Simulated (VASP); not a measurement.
# The low-index faces of Os

Which face of Os is cheapest, and which holds its electrons hardest?

Method: PBEsol; plane waves and PAW (Os), in VASP 6.6.1.

## 1. Starting point

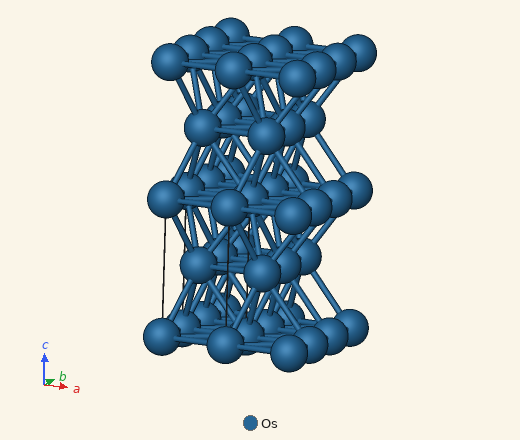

The cell as given, slightly off an axis (osmium blue). 2×3×2 cells are drawn. Some periodic images of atoms are drawn too.

Structure file:

```
Os
1.0
     2.74000    0.00000    0.00000
    -1.37000    2.37291    0.00000
     0.00000    0.00000    4.32646
Os
2
Direct
  0.00000 0.00000 0.00000
  0.33333 0.66667 0.50000
```

## 2. The bulk reference, job relaxation, k-mesh 16×16×9

The bulk crystal is relaxed first, so that the slabs are cut at this functional's lattice.

INCAR reads:

```
SYSTEM = Os
PREC = Accurate
ENCUT = 420
EDIFF = 1E-06
NELM = 120
ISMEAR = 1
SIGMA = 0.15
LREAL = .FALSE.
ALGO = Normal
GGA = PS
NBANDS = 14
LASPH = .TRUE.
LORBIT = 11
LWAVE = .FALSE.
LCHARG = .FALSE.
KPAR = 4
IBRION = 2
NSW = 30
ISIF = 3
EDIFFG = -0.01
POTIM = 0.4
```

POSCAR reads:

```
Os
1.0
    2.7400000000      0.0000000000      0.0000000000
   -1.3700000000      2.3729096064      0.0000000000
    0.0000000000      0.0000000000      4.3264600000
Os
2
Direct
    0.0000000000      0.0000000000      0.0000000000
    0.3333333333      0.6666666667      0.5000000000
```

KPOINTS reads:

```
Automatic mesh
0
Gamma
16 16 9
0 0 0
```

Potentials, in the order of the species: Os (PBE family, release 64).

The run is started by

```
> mpirun -np 4 vasp_std
```

The program printed:

```text
[banner, memory and clock lines left out]
running    4 mpi-ranks, on    1 nodes
 distrk:  each k-point on    1 cores,    4 groups
 distr:  one band on    1 cores,    1 groups

 POSCAR found type information on POSCAR Os
 POSCAR found :  1 types and       2 ions
|                                                                             |
|               ----> ADVICE to this user running VASP <----                  |
|                                                                             |
|     You enforced a specific xc type in the INCAR file but a different       |
|     [... a line on the potential file left out ...]
|     I HOPE YOU KNOW WHAT YOU ARE DOING!                                     |
|                                                                             |

 LDA part: xc-table for (Slater+PW92), standard interpolation
 POSCAR, INCAR and KPOINTS ok, starting setup
 FFT: planning ... GRIDC
 FFT: planning ... GRID_SOFT
 FFT: planning ... GRID
 WAVECAR not read
 entering main loop
       N       E                     dE             d eps       ncg     rms          rms(c)
DAV:   1     0.782800935251E+02    0.78280E+02   -0.66075E+03  4624   0.902E+02
DAV:   2    -0.221361877996E+02   -0.10042E+03   -0.89229E+02  4392   0.320E+02
DAV:   3    -0.260186055137E+02   -0.38824E+01   -0.37517E+01  5514   0.528E+01
DAV:   4    -0.260512950890E+02   -0.32690E-01   -0.32592E-01  4590   0.503E+00
DAV:   5    -0.260514879892E+02   -0.19290E-03   -0.19289E-03  5426   0.354E-01    0.240E+01
DAV:   6    -0.248380188743E+02    0.12135E+01   -0.11535E+00  5172   0.920E+00    0.107E+01
DAV:   7    -0.244948567795E+02    0.34316E+00   -0.74114E-01  5302   0.727E+00    0.530E-01
DAV:   8    -0.244887322380E+02    0.61245E-02   -0.68389E-03  4304   0.642E-01    0.358E-01
DAV:   9    -0.244855553837E+02    0.31769E-02   -0.18079E-03  4932   0.452E-01    0.504E-02
DAV:  10    -0.244855723415E+02   -0.16958E-04   -0.71877E-05  5286   0.771E-02    0.116E-02
DAV:  11    -0.244855523138E+02    0.20028E-04   -0.45791E-06  4668   0.225E-02    0.146E-03
DAV:  12    -0.244855516588E+02    0.65502E-06   -0.12035E-07  2598   0.379E-03
   1 F= -.24485552E+02 E0= -.24485771E+02  d E =-.244856E+02
 curvature:   0.00 expect dE= 0.000E+00 dE for cont linesearch  0.000E+00
 trial: gam= 0.00000 g(F)=  0.300E-50 g(S)=  0.437E-01 ort = 0.000E+00 (trialstep = 0.100E+01)
 search vector abs. value=  0.437E-01
 bond charge predicted
       N       E                     dE             d eps       ncg     rms          rms(c)
DAV:   1    -0.245631441521E+02   -0.77592E-01   -0.36525E+00  4314   0.148E+01    0.574E+00
DAV:   2    -0.244511171861E+02    0.11203E+00   -0.11387E-01  4830   0.359E+00    0.217E+00
DAV:   3    -0.244282251084E+02    0.22892E-01   -0.55043E-02  5274   0.224E+00    0.169E-01
DAV:   4    -0.244288834345E+02   -0.65833E-03   -0.95686E-04  4512   0.199E-01    0.466E-02
DAV:   5    -0.244290699486E+02   -0.18651E-03   -0.12736E-04  5456   0.913E-02    0.185E-02
DAV:   6    -0.244290912738E+02   -0.21325E-04   -0.15217E-05  4770   0.347E-02    0.549E-03
DAV:   7    -0.244290906739E+02    0.59987E-06   -0.33339E-07  3036   0.679E-03
   2 F= -.24429091E+02 E0= -.24429311E+02  d E =0.564610E-01
[...]
3 F= -.24490591E+02 E0= -.24490806E+02  d E =-.503897E-02
[...]
4 F= -.24490592E+02 E0= -.24490807E+02  d E =-.504022E-02
[...]
5 F= -.24490594E+02 E0= -.24490839E+02  d E =-.179057E-05
 trial-energy change:   -0.000002  1 .order   -0.000002   -0.000038    0.000034
 step:   0.4433(harm=  0.4433)  dis= 0.00000  next Energy=   -24.490602 (dE=-0.983E-05)
 bond charge predicted
       N       E                     dE             d eps       ncg     rms          rms(c)
DAV:   1    -0.244906110137E+02   -0.17398E-04   -0.69604E-04  4368   0.202E-01    0.145E-02
DAV:   2    -0.244906040947E+02    0.69189E-05   -0.79890E-06  5048   0.336E-02    0.739E-03
DAV:   3    -0.244906018806E+02    0.22141E-05   -0.31416E-06  4464   0.145E-02    0.144E-03
DAV:   4    -0.244906018880E+02   -0.74391E-08   -0.25889E-07  2160   0.597E-03
   6 F= -.24490602E+02 E0= -.24490833E+02  d E =-.100052E-04
 curvature:  -0.22 expect dE=-0.261E-06 dE for cont linesearch -0.212E-09
 trial: gam= 0.00571 g(F)=  0.423E-49 g(S)=  0.117E-05 ort =-0.206E-06 (trialstep = 0.765E+00)
 search vector abs. value=  0.117E-05
 reached required accuracy - stopping structural energy minimisation
```

Run time: 16 s. Hardware: 4 MPI ranks of Intel Xeon 6975P-C (Granite Rapids), shared host; peak memory 0.64 GiB; 61 s of CPU time.

The logs omit lines about the potential files and the build; timing stands in the text.

OUTCAR, selected parts (step 2):

```text
ion  position               nearest neighbor table
   1  0.000  0.000  0.000-   2 2.68   2 2.68   2 2.68   2 2.68   2 2.68   2 2.68
   2  0.333  0.667  0.500-   1 2.68   1 2.68   1 2.68   1 2.68   1 2.68   1 2.68

  LATTYP: Found a hexagonal cell.
 ALAT       =     2.7400000000
 C/A-ratio  =     1.5790000000

 Subroutine GETGRP returns: Found 24 space group operations
 (whereof 12 operations were pure point group operations)

The static configuration has the point symmetry D_3h.
 The point group associated with its full space group is D_6h.

 Found    150 irreducible k-points:

   k-points           NKPTS =    150   k-points in BZ     NKDIM =    150   number of bands    NBANDS=     14

   dimension x,y,z NGX =    18 NGY =   18 NGZ =   30
   dimension x,y,z NGXF=    36 NGYF=   36 NGZF=   60

   ENCUT  =  420.0 eV  30.87 Ry    5.56 a.u.   4.58  4.58  7.23*2*pi/ulx,y,z

   NELECT =      16.0000    total number of electrons

 k-points in reciprocal lattice and weights: Automatic mesh
   0.00000000  0.00000000  0.00000000       0.000
   0.06250000 -0.00000000  0.00000000       0.003
   0.12500000 -0.00000000  0.00000000       0.003
   0.18750000 -0.00000000  0.00000000       0.003
   0.25000000 -0.00000000  0.00000000       0.003
   0.31250000 -0.00000000  0.00000000       0.003
   0.37500000 -0.00000000  0.00000000       0.003
   0.43750000 -0.00000000  0.00000000       0.003
   0.50000000 -0.00000000  0.00000000       0.001
[...]
0.37500000  0.25000000  0.44444444       0.005
   0.31250000  0.31250000  0.44444444       0.005

 average (electrostatic) potential at core
       1 -43.0133       2 -43.0133

 E-fermi :   9.4116

 k-point     1 :       0.0000    0.0000    0.0000
  band No.  band energies     occupation
    ...
      6       7.1563      2.00000
      7       7.1563      2.00000
      8       7.8208      2.00000
      9       7.8208      2.00000
     10       9.3979      1.15417
     11      11.1096     -0.00000
     12      11.1096     -0.00000
     13      18.5161      0.00000
     14      23.4319      0.00000

 k-point     2 :       0.0625   -0.0000    0.0000
  band No.  band energies     occupation
    ...
      6       7.0611      2.00000
      7       7.2881      2.00000
      8       7.6205      2.00000
      9       7.7055      2.00000
     10       8.6950      2.00000
     11      11.1903     -0.00000
     12      12.0538     -0.00000
     13      18.5049      0.00000
     14      23.7653      0.00000

 k-point     3 :       0.1250   -0.0000    0.0000
  band No.  band energies     occupation
    ...
      6       6.8596      2.00000
      7       7.3210      2.00000
      8       7.4089      2.00000
      9       7.6759      2.00000
     10       8.0587      2.00000
     11      11.3874     -0.00000
     12      13.6203      0.00000
     13      18.4410      0.00000
     14      24.6410      0.00000

  Total        0.0044761      0.0044761      0.0045506      0.0000000      0.0000000      0.0000000
  in kB        0.2579092      0.2579092      0.2622004      0.0000000      0.0000000      0.0000000
  external PRESSURE =       0.2593396 kB  Pullay stress =       0.0000000 kB

  energy-cutoff  :      420.00
  volume of cell :       27.81
      direct lattice vectors                 reciprocal lattice vectors
     2.729030253 -0.000000000  0.000000000     0.366430529  0.211558765  0.000000000
    -1.364515126  2.363409526 -0.000000000     0.000000000  0.423117529  0.000000000
     0.000000000 -0.000000000  4.311170193     0.000000000  0.000000000  0.231955584

 POSITION                                       TOTAL-FORCE (eV/Angst)
 -----------------------------------------------------------------------------------
      0.00000      0.00000      0.00000         0.000000     -0.000000      0.000000
     -0.00000      1.57561      2.15559        -0.000000      0.000000      0.000000
 -----------------------------------------------------------------------------------
    total drift:                                0.000000     -0.000000     -0.000000

  FREE ENERGIE OF THE ION-ELECTRON SYSTEM (eV)
  ---------------------------------------------------
  free  energy   TOTEN  =       -24.4906018880 eV

  energy  without entropy=      -24.4912965405  energy(sigma->0) =      -24.49083344

 reached required accuracy - stopping structural energy minimisation

 total charge
# of ion       s       p       d       tot
------------------------------------------
    1        0.665   0.798   6.045   7.507
    2        0.665   0.798   6.045   7.507
--------------------------------------------------
tot          1.330   1.595  12.090  15.015

[... 3 further parts left out ...]
```

The PAW data sets were made with PBE, which is usual practice but a small mismatch for other functionals. The run keeps the 24 symmetry operations of its start, so it cannot find a distortion of lower symmetry.

Step by step:

| step | energy less that of the first step (eV) | largest force (eV/Å) | pressure (GPa) | volume (Å³) |
| --- | --- | --- | --- | --- |
| 1 | 0.0000 | 0.0000 | -4.95 | 28.13 |
| 2 | 0.0565 | 0.0000 | 19.16 | 26.74 |
| 3 | -0.0050 | 0.0000 | -0.07 | 27.81 |
| 4 | -0.0050 | 0.0000 | 0.02 | 27.81 |
| 5 | -0.0050 | 0.0000 | 0.03 | 27.81 |
| 6 | -0.0051 | 0.0000 | 0.03 | 27.81 |

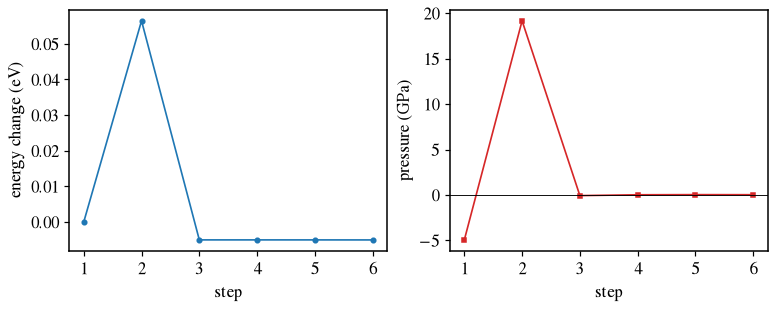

Energy and pressure along the relaxation.

| conventional cell, symmetrised | before | after | change |
| --- | --- | --- | --- |
| a (Å) | 2.740 | 2.729 | -0.4 % |
| b (Å) | 2.740 | 2.729 | -0.4 % |
| c (Å) | 4.326 | 4.311 | -0.4 % |
| volume (Å³/atom) | 14.06 | 13.90 | -1.1 % |

Final coordinates:

```cif
data_structure
_symmetry_space_group_name_H-M 'P 1'
_symmetry_Int_Tables_number 1
_cell_length_a 2.7290
_cell_length_b 2.7290
_cell_length_c 4.3112
_cell_angle_alpha 90.000
_cell_angle_beta 90.000
_cell_angle_gamma 120.000
_cell_volume 27.81
loop_
_atom_site_label
_atom_site_type_symbol
_atom_site_fract_x
_atom_site_fract_y
_atom_site_fract_z
_atom_site_occupancy
Os1 Os 0.00000 0.00000 0.00000 1
Os2 Os 0.33333 0.66667 0.50000 1
```

Numbers from this step:

| Quantity | Value |
| --- | --- |
| electronic cycles | 37 |
| electrons | 16 |
| free energy (TOTEN) | -24.49 eV |
| energy at zero smearing | -24.49 eV |
| Fermi energy | 9.412 eV |
| metallic | yes |

The run ended after 6 ionic steps, 0.005 eV below its first step, once forces and stress met EDIFFG = -0.01.

Energy at zero smearing: -24.49083 eV.

## 3. The bulk reference, job self-consistent run, k-mesh 19×19×11

INCAR reads:

```
SYSTEM = Os
PREC = Normal
ENCUT = 320
EDIFF = 1E-06
NELM = 120
ISMEAR = 1
SIGMA = 0.15
LREAL = .FALSE.
ALGO = Fast
GGA = PS
NBANDS = 14
LASPH = .TRUE.
LORBIT = 11
LWAVE = .FALSE.
LCHARG = .FALSE.
KPAR = 4
```

POSCAR reads:

```
Os
1.0
    2.7290302526      0.0000000000      0.0000000000
   -1.3645151263      2.3634095265      0.0000000000
    0.0000000000      0.0000000000      4.3111701926
Os
2
Direct
    0.0000000000      0.0000000000      0.0000000000
    0.3333333333      0.6666666667      0.5000000000
```

KPOINTS reads:

```
Automatic mesh
0
Gamma
19 19 11
0 0 0
```

The run is started by

```
> mpirun -np 4 vasp_std
```

The program printed:

```text
[banner, memory and clock lines left out]
running    4 mpi-ranks, on    1 nodes
 distrk:  each k-point on    1 cores,    4 groups
 distr:  one band on    1 cores,    1 groups

 POSCAR found type information on POSCAR Os
 POSCAR found :  1 types and       2 ions
 [... a notice as in an earlier step ...]

 LDA part: xc-table for (Slater+PW92), standard interpolation
 POSCAR, INCAR and KPOINTS ok, starting setup
 FFT: planning ... GRIDC
 FFT: planning ... GRID_SOFT
 FFT: planning ... GRID
 WAVECAR not read
 entering main loop
       N       E                     dE             d eps       ncg     rms          rms(c)
DAV:   1     0.516294697070E+02    0.51629E+02   -0.57572E+03  7822   0.719E+02
DAV:   2    -0.237378408397E+02   -0.75367E+02   -0.67281E+02  7134   0.276E+02
DAV:   3    -0.260268693799E+02   -0.22890E+01   -0.22346E+01  8784   0.399E+01
DAV:   4    -0.260406234489E+02   -0.13754E-01   -0.13747E-01  7442   0.321E+00
DAV:   5    -0.260407055929E+02   -0.82144E-04   -0.82142E-04  8622   0.227E-01    0.258E+01
RMM:   6    -0.248277165991E+02    0.12130E+01   -0.97722E-01  6727   0.750E+00    0.105E+01
RMM:   7    -0.244863856016E+02    0.34133E+00   -0.11611E+00  6834   0.681E+00    0.764E-01
RMM:   8    -0.244853607270E+02    0.10249E-02   -0.71756E-02  7224   0.326E+00    0.174E+00
RMM:   9    -0.244885025011E+02   -0.31418E-02   -0.29621E-02  7267   0.112E+00    0.141E+00
RMM:  10    -0.244826896336E+02    0.58129E-02   -0.14776E-02  6842   0.137E+00    0.365E-01
RMM:  11    -0.244827553832E+02   -0.65750E-04   -0.12905E-03  7257   0.280E-01    0.366E-01
RMM:  12    -0.244827587901E+02   -0.34069E-05   -0.56544E-05  7468   0.615E-02    0.107E-01
RMM:  13    -0.244827572757E+02    0.15144E-05   -0.12500E-05  7370   0.362E-02    0.160E-01
RMM:  14    -0.244827572701E+02    0.56281E-08   -0.48184E-06  7063   0.146E-02
   1 F= -.24482757E+02 E0= -.24482923E+02  d E =0.497113E-03
```

Run time: 3.6 s. Hardware: 4 MPI ranks; peak memory 0.54 GiB; 12 s of CPU time.

OUTCAR, selected parts (step 3):

```text
  LATTYP: Found a hexagonal cell.
 ALAT       =     2.7290302526
 C/A-ratio  =     1.5797443757

 Found    240 irreducible k-points:

   k-points           NKPTS =    240   k-points in BZ     NKDIM =    240   number of bands    NBANDS=     14

   dimension x,y,z NGX =    12 NGY =   12 NGZ =   20
   dimension x,y,z NGXF=    24 NGYF=   24 NGZF=   40

   ENCUT  =  320.0 eV  23.52 Ry    4.85 a.u.   3.98  3.98  6.29*2*pi/ulx,y,z

   NELECT =      16.0000    total number of electrons

 E-fermi :   9.4199

 k-point     1 :       0.0000    0.0000    0.0000
  band No.  band energies     occupation
    ...
      6       7.1546      2.00000
      7       7.1546      2.00000
      8       7.8117      2.00000
      9       7.8117      2.00000
     10       9.3937      1.29032
     11      11.0981     -0.00000
     12      11.0981     -0.00000
     13      18.5084      0.00000
     14      23.4383      0.00000

 k-point     2 :       0.0526   -0.0000    0.0000
  band No.  band energies     occupation
    ...
      6       7.0845      2.00000
      7       7.2479      2.00000
      8       7.6766      2.00000
      9       7.7292      2.00000
     10       8.8347      2.00000
     11      11.1566     -0.00000
     12      11.8237     -0.00000
     13      18.5016      0.00000
     14      23.6766      0.00000

  Total       -0.1908065     -0.1908065     -0.3859649     -0.0000000      0.0000000      0.0000000
  in kB      -10.9941399    -10.9941399    -22.2390315     -0.0000000      0.0000000      0.0000000
  external PRESSURE =     -14.7424371 kB  Pullay stress =       0.0000000 kB

  energy-cutoff  :      320.00
  volume of cell :       27.81
      direct lattice vectors                 reciprocal lattice vectors
     2.729030253  0.000000000  0.000000000     0.366430529  0.211558765  0.000000000
    -1.364515126  2.363409526  0.000000000     0.000000000  0.423117529  0.000000000
     0.000000000  0.000000000  4.311170193     0.000000000  0.000000000  0.231955584

  FREE ENERGIE OF THE ION-ELECTRON SYSTEM (eV)
  ---------------------------------------------------
  free  energy   TOTEN  =       -24.4827572701 eV

  energy  without entropy=      -24.4832543827  energy(sigma->0) =      -24.48292297

 total charge
# of ion       s       p       d       tot
------------------------------------------
    1        0.665   0.799   6.072   7.536
    2        0.665   0.799   6.072   7.536
--------------------------------------------------
tot          1.330   1.599  12.145  15.073

[... 3 parts as in an earlier step ...]

[... 7 further parts left out ...]
```

This step gave:

```
electronic cycles       : 14
free energy (TOTEN)     : -24.48 eV
energy at zero smearing : -24.48 eV
Fermi energy            : 9.420 eV
```

Energy at zero smearing: -24.48292 eV.

The run ends at a pressure of -1.47 GPa.

(Continued in part 2 of 5.)

[Lines on the potential files, build, host, timing and source positions are cut from VASP's logs without a mark.]

[Logs are printed without paths, hosts, clocks, repeated set-up lines and the standing remarks that a program may print on its own settings, such as how far it seeks lower states.]

[Hosts, paths, dates, database ids (printed as entryN), source tags and the programs' standing remarks are cut or masked in the printed files.]

[Runs that stopped without an error message from VASP are left out.]

[In band tables of VASP the shares of atoms and orbitals are scaled to a sum of 1 inside the atoms' spheres.]
